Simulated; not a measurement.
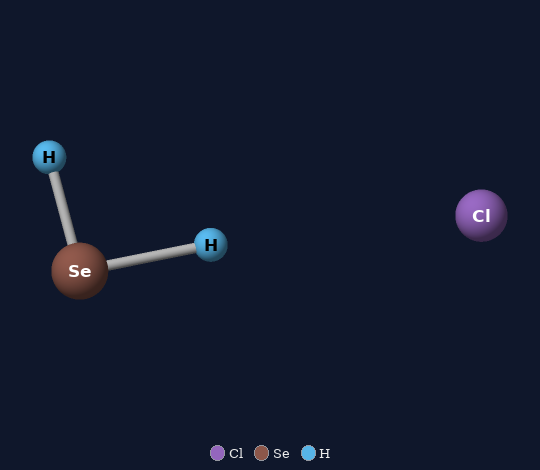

State: charge −1, singlet. Geometry: a pair of rigid molecules at a changed separation. Level of theory: RHF-CCSD(T), frozen core/def2-TZVPPD.

Give the T1 diagnostic at this level.

0.009.

The CCSD(T)/def2-TZVPPD run behind this (4 atoms in its input) took 6.5 s of wall time on 2 threads of Arm Neoverse V2. The host was shared, and the program was a development build.
